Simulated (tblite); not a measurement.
## Geometry relaxation, with input and output: C5H6F2O2S

- system: C5H6F2O2S, SMILES CC1=CCS(=O)(=O)C1(F)F
- method: GFN2-xTB geometry optimisation, gas phase (tblite 0.8.0)

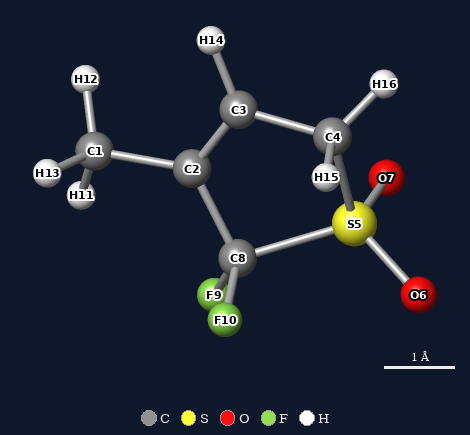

The input geometry (ball-and-stick view, seen at a tilt; atoms are numbered from 1 in the order of the input). Bond lengths as drawn: C–C 1.28 to 1.51 Å, C–F 1.38 Å, C–H 1.07 to 1.12 Å, C–S 1.77 to 1.82 Å and O–S 1.47 to 1.50 Å.

### Input file
```
{"job": {"kind": "relax", "xc": "GFN2-xTB", "basis": "xTB"}, "charge": 0, "multiplicity": 1}
C     -2.184100    -0.308200     0.135600
C     -0.702500    -0.000100     0.101600
C     -0.226800     1.156700    -0.188400
C      1.233200     1.297100    -0.180700
S      1.694000    -0.443000    -0.422600
O      2.991100    -0.754200     0.192000
O      1.648900    -0.778800    -1.888700
C      0.286200    -1.050400     0.454500
F     -0.093700    -2.312000     0.043000
F      0.618800    -1.007900     1.789400
H     -2.329900    -1.404600    -0.032100
H     -2.720900     0.197700    -0.683600
H     -2.547900    -0.065400     1.149800
H     -0.877500     2.024200    -0.456400
H      1.532900     1.505700     0.875900
H      1.670800     1.952200    -0.900700
```

The first line tells a small driver script what to run in tblite; the rest is the geometry in Å.

Launch command:
```bash
OMP_NUM_THREADS=1 python <driver script> task.json out
```

### Log
```
step      E/eV     max force
  0    -939.98166    6.061
  1    -940.40623    3.148
  2    -940.55558    0.573
  3    -940.58898    0.450
  4    -940.62461    0.477
  5    -940.63732    0.292
  6    -940.64875    0.239
  7    -940.65575    0.278
  8    -940.66083    0.194
  9    -940.66445    0.148
 10    -940.66693    0.140
 11    -940.66819    0.096
 12    -940.66924    0.070
 13    -940.67002    0.065
 14    -940.67057    0.053
 15    -940.67096    0.055
 16    -940.67134    0.059
 17    -940.67178    0.056
 18    -940.67228    0.063
 19    -940.67276    0.051
 20    -940.67320    0.048
 21    -940.67366    0.053
 22    -940.67425    0.089
 23    -940.67501    0.102
 24    -940.67583    0.081
 25    -940.67654    0.081
 26    -940.67707    0.056
 27    -940.67751    0.054
 28    -940.67795    0.054
 29    -940.67849    0.062
 30    -940.67923    0.067
 31    -940.68026    0.090
 32    -940.68153    0.111
 33    -940.68281    0.085
 34    -940.68391    0.100
 35    -940.68489    0.089
 36    -940.68578    0.083
 37    -940.68635    0.098
 38    -940.68701    0.081
 39    -940.68758    0.069
 40    -940.68855    0.063
 41    -940.68928    0.075
 42    -940.69028    0.058
 43    -940.69101    0.070
 44    -940.69194    0.095
 45    -940.69318    0.116
 46    -940.69461    0.091
 47    -940.69563    0.126
 48    -940.69516    0.211
 49    -940.69715    0.062
 50    -940.69765    0.051
 51    -940.69889    0.040
 52    -940.69908    0.043
 53    -940.69941    0.038
 54    -940.69956    0.035
 55    -940.69979    0.028
 56    -940.69994    0.025
 57    -940.70008    0.028
 58    -940.70016    0.025
 59    -940.70023    0.018
 60    -940.70028    0.017
 61    -940.70034    0.018
 62    -940.70040    0.022
 63    -940.70045    0.019
 64    -940.70049    0.015
 65    -940.70052    0.011
 66    -940.70055    0.015
 67    -940.70058    0.015
 68    -940.70060    0.012
 69    -940.70063    0.010
 70    -940.70065    0.011
 71    -940.70066    0.012
 72    -940.70068    0.013
 73    -940.70070    0.012
 74    -940.70072    0.010
 75    -940.70074    0.010
 76    -940.70076    0.011
 77    -940.70079    0.012
 78    -940.70081    0.014
 79    -940.70086    0.016
 80    -940.70092    0.016
 81    -940.70098    0.018
 82    -940.70103    0.017
 83    -940.70107    0.015
 84    -940.70111    0.014
 85    -940.70114    0.011
 86    -940.70116    0.010
```

### Trajectory as extended XYZ (Å, eV, eV/Å), 7 of the 87 frames kept, from step=0 to step=86
```
16
Properties=species:S:1:pos:R:3:forces:R:3 step=0 energy=-939.98166
C    -2.1841   -0.3082    0.1356    0.1660  -1.0930  -0.1090
C    -0.7025   -0.0001    0.1016   -2.6290  -2.4710   0.6390
C    -0.2268    1.1567   -0.1884    0.3290   3.4640  -1.2320
C     1.2332    1.2971   -0.1807    0.1600  -0.1140   1.5850
S     1.6940   -0.4430   -0.4226    4.5470  -0.7300  -3.9410
O     2.9911   -0.7542    0.1920   -1.9990   0.4240  -0.4470
O     1.6489   -0.7788   -1.8887   -0.4650   0.7780   3.3830
C     0.2862   -1.0504    0.4545   -1.5120  -1.1240   0.5740
F    -0.0937   -2.3120    0.0430    0.4660   0.9970   0.9560
F     0.6188   -1.0079    1.7894   -0.3120  -0.5870  -0.7640
H    -2.3299   -1.4046   -0.0321    0.0670   0.8160   0.2430
H    -2.7209    0.1977   -0.6836    0.2380   0.0390   0.7290
H    -2.5479   -0.0654    1.1498   -0.1510  -0.0020  -0.6770
H    -0.8775    2.0242   -0.4564    0.6210  -0.8550   0.1780
H     1.5329    1.5057    0.8759    0.2780   0.1060  -0.8730
H     1.6708    1.9522   -0.9007    0.1940   0.3530  -0.2460
16
Properties=species:S:1:pos:R:3:forces:R:3 step=14 energy=-940.67057
C    -2.2103   -0.3459    0.1303   -0.0160  -0.0170  -0.0020
C    -0.7543   -0.0148    0.1145    0.0200   0.0310  -0.0250
C    -0.2121    1.1654   -0.1949   -0.0170  -0.0040   0.0190
C     1.2581    1.3118   -0.1542    0.0250  -0.0150   0.0010
S     1.7739   -0.4246   -0.4703   -0.0170   0.0200   0.0200
O     2.9960   -0.7531    0.1900   -0.0010  -0.0210  -0.0020
O     1.6379   -0.7320   -1.8590   -0.0160  -0.0010  -0.0020
C     0.2466   -1.0596    0.4556    0.0350  -0.0010   0.0130
F    -0.0894   -2.3163    0.1285   -0.0140   0.0020   0.0030
F     0.5979   -1.0738    1.7649    0.0330  -0.0070   0.0310
H    -2.3617   -1.4093   -0.0323    0.0150  -0.0210  -0.0390
H    -2.7496    0.2135   -0.6288    0.0270   0.0370   0.0100
H    -2.6253   -0.0946    1.1069   -0.0140  -0.0090   0.0010
H    -0.8213    1.9977   -0.5069   -0.0380   0.0330  -0.0180
H     1.6502    1.5401    0.8340    0.0060   0.0010   0.0110
H     1.6559    2.0042   -0.8897   -0.0280  -0.0270  -0.0220
16
Properties=species:S:1:pos:R:3:forces:R:3 step=29 energy=-940.67849
C    -2.2035   -0.3469    0.1164    0.0140  -0.0080  -0.0230
C    -0.7496   -0.0091    0.1487    0.0200   0.0240   0.0420
C    -0.2108    1.1689   -0.1750   -0.0090  -0.0070  -0.0100
C     1.2604    1.3160   -0.1566   -0.0200  -0.0050   0.0010
S     1.7598   -0.4286   -0.4654   -0.0190  -0.0010   0.0400
O     2.9896   -0.7711    0.1732    0.0120   0.0060  -0.0440
O     1.5882   -0.7340   -1.8513    0.0220  -0.0110   0.0400
C     0.2493   -1.0539    0.4957    0.0200  -0.0070  -0.0240
F    -0.1023   -2.3099    0.1798    0.0120  -0.0040   0.0050
F     0.6330   -1.0696    1.7960   -0.0320   0.0490  -0.0190
H    -2.3370   -1.3917   -0.1524   -0.0200  -0.0050  -0.0060
H    -2.7166    0.2798   -0.6068   -0.0420   0.0200   0.0250
H    -2.6505   -0.1891    1.0992    0.0370  -0.0220  -0.0240
H    -0.8291    1.9894   -0.5044    0.0120   0.0210  -0.0030
H     1.6715    1.5754    0.8165    0.0080  -0.0400  -0.0160
H     1.6399    1.9834   -0.9249   -0.0150  -0.0070   0.0160
16
Properties=species:S:1:pos:R:3:forces:R:3 step=43 energy=-940.69101
C    -2.1968   -0.3552    0.0837   -0.0260  -0.0130  -0.0030
C    -0.7506   -0.0013    0.1498   -0.0350  -0.0080  -0.0010
C    -0.2079    1.1743   -0.1739   -0.0140   0.0330   0.0260
C     1.2638    1.3075   -0.1646   -0.0110  -0.0020  -0.0190
S     1.7396   -0.4404   -0.4636    0.0380  -0.0430  -0.0070
O     2.9908   -0.7675    0.1386    0.0490  -0.0490  -0.0070
O     1.5167   -0.7871   -1.8319    0.0390   0.0140  -0.0130
C     0.2496   -1.0295    0.5393   -0.0340   0.0210   0.0270
F    -0.0861   -2.3055    0.3019   -0.0260   0.0280   0.0010
F     0.6259   -0.9535    1.8406    0.0350  -0.0210   0.0050
H    -2.3175   -1.3233   -0.3995   -0.0010   0.0110   0.0040
H    -2.7433    0.3983   -0.4762   -0.0120  -0.0050   0.0370
H    -2.6151   -0.4295    1.0884    0.0200  -0.0090  -0.0190
H    -0.8145    2.0035   -0.5021   -0.0210  -0.0100  -0.0360
H     1.7060    1.5483    0.7994   -0.0490   0.0250  -0.0140
H     1.6316    1.9697   -0.9414    0.0480   0.0270   0.0160
16
Properties=species:S:1:pos:R:3:forces:R:3 step=57 energy=-940.70008
C    -2.1960   -0.3620    0.0818    0.0050   0.0080   0.0010
C    -0.7553    0.0131    0.1495    0.0030  -0.0020  -0.0110
C    -0.2078    1.1778   -0.2073   -0.0030   0.0080   0.0100
C     1.2643    1.3041   -0.1700    0.0020  -0.0150  -0.0070
S     1.7382   -0.4539   -0.4647    0.0010   0.0220  -0.0040
O     2.9874   -0.7988    0.1331   -0.0070   0.0030   0.0010
O     1.5145   -0.7963   -1.8342    0.0000   0.0000   0.0020
C     0.2421   -1.0064    0.5615    0.0130   0.0030   0.0040
F    -0.1185   -2.2845    0.3825    0.0100   0.0000  -0.0010
F     0.6558   -0.8858    1.8484   -0.0040  -0.0200   0.0190
H    -2.3125   -1.2436   -0.5474   -0.0140   0.0090   0.0050
H    -2.7836    0.4542   -0.3266   -0.0010   0.0050   0.0000
H    -2.5670   -0.6125    1.0755    0.0080  -0.0040  -0.0070
H    -0.8067    1.9949   -0.5773   -0.0120  -0.0080  -0.0110
H     1.6748    1.5355    0.8101   -0.0030   0.0020  -0.0150
H     1.6625    1.9731   -0.9264    0.0040  -0.0100   0.0130
16
Properties=species:S:1:pos:R:3:forces:R:3 step=72 energy=-940.70068
C    -2.1952   -0.3592    0.0831   -0.0030   0.0020   0.0010
C    -0.7532    0.0107    0.1497   -0.0010   0.0060  -0.0030
C    -0.2081    1.1748   -0.2127    0.0020   0.0010   0.0000
C     1.2635    1.3044   -0.1726    0.0020  -0.0010  -0.0010
S     1.7396   -0.4525   -0.4606   -0.0070  -0.0010   0.0060
O     2.9908   -0.7941    0.1351   -0.0040   0.0040  -0.0020
O     1.5105   -0.8002   -1.8278    0.0130  -0.0020   0.0000
C     0.2452   -1.0067    0.5666   -0.0070   0.0000   0.0000
F    -0.1116   -2.2851    0.3806    0.0020  -0.0010   0.0020
F     0.6503   -0.8911    1.8567    0.0000  -0.0070  -0.0030
H    -2.3220   -1.2236   -0.5672   -0.0010  -0.0020   0.0000
H    -2.7824    0.4694   -0.3008    0.0020   0.0000   0.0020
H    -2.5597   -0.6334    1.0725    0.0040  -0.0030   0.0020
H    -0.8108    1.9843   -0.5932    0.0020   0.0050   0.0030
H     1.6705    1.5401    0.8076   -0.0010   0.0010  -0.0010
H     1.6652    1.9712   -0.9286   -0.0040  -0.0020  -0.0040
16
Properties=species:S:1:pos:R:3:forces:R:3 step=86 energy=-940.70116
C    -2.1985   -0.3550    0.0937    0.0040  -0.0010   0.0010
C    -0.7541    0.0087    0.1429    0.0000  -0.0030  -0.0020
C    -0.2096    1.1726   -0.2194    0.0000   0.0050   0.0080
C     1.2620    1.3047   -0.1828    0.0010   0.0060   0.0020
S     1.7487   -0.4505   -0.4513    0.0000   0.0010  -0.0020
O     2.9908   -0.7785    0.1705   -0.0030  -0.0040  -0.0020
O     1.5495   -0.8072   -1.8208    0.0010  -0.0020   0.0010
C     0.2432   -1.0137    0.5530    0.0000   0.0000  -0.0020
F    -0.1122   -2.2891    0.3425    0.0020  -0.0010   0.0020
F     0.6338   -0.9198    1.8491   -0.0060  -0.0010  -0.0020
H    -2.3397   -1.2190   -0.5546    0.0030   0.0070   0.0040
H    -2.7867    0.4773   -0.2806   -0.0020  -0.0030  -0.0010
H    -2.5490   -0.6275    1.0888   -0.0030  -0.0040  -0.0030
H    -0.8135    1.9857   -0.5908    0.0000   0.0000   0.0000
H     1.6673    1.5552    0.7944    0.0000   0.0030   0.0040
H     1.6604    1.9651   -0.9460    0.0010  -0.0020  -0.0100
```

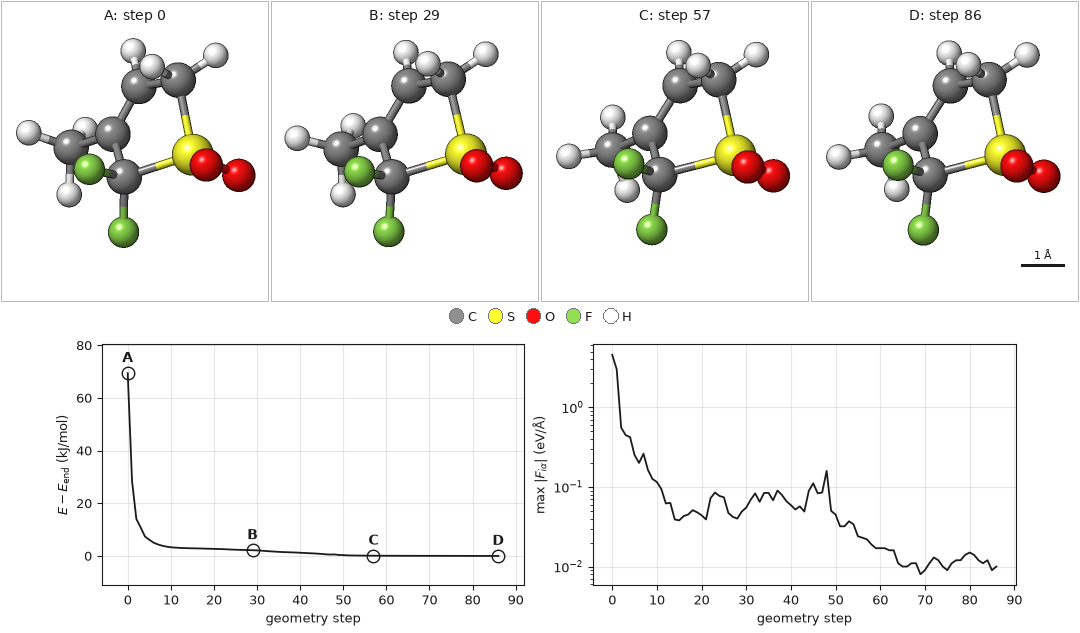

Frames of the relaxation (ball-and-stick view, seen at a tilt) above the curves, on which the letters mark them (steps are counted from 0).

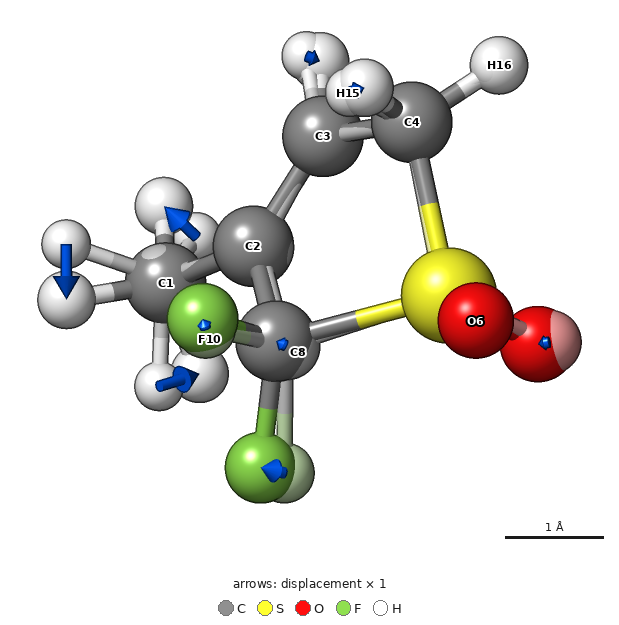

Start (faint) and end (solid) with the displacements as blue arrows, at true length (ball-and-stick view, seen at a tilt). The two geometries are laid on each other by the best rigid fit. The energy falls by 69.4 kJ/mol in 86 geometry steps. Largest force component: 4.5 eV/Å at the start, 0.01 eV/Å at the end. The atom that moves furthest after the best rigid fit is H13 (0.57 Å). Largest moves by element: H 0.57 Å, F 0.30 Å, O 0.12 Å, C 0.11 Å, S 0.06 Å. Among the contacts that change: S5–C8 1.766 → 1.895 Å, S5–O7 1.505 → 1.429 Å, C2–C3 1.284 → 1.335 Å, S5–O6 1.469 → 1.427 Å. Among the angles that change: C3–C4–H15 106.8° → 114.5°, O6–S5–O7 112.8° → 118.8°, F9–C8–F10 112.6° → 107.0°. (Atoms are counted from 1 in the order of the input.)

### Summary

| quantity | value |
| --- | --- |
| outcome | converged |
| total energy | −940.7012 eV |
| hardware | 1 CPU thread, shared host |
| wall time | 1 s |
| peak memory | 0.18 GiB |

Hardware: one thread of Arm Neoverse N1. The machine was shared with other jobs.
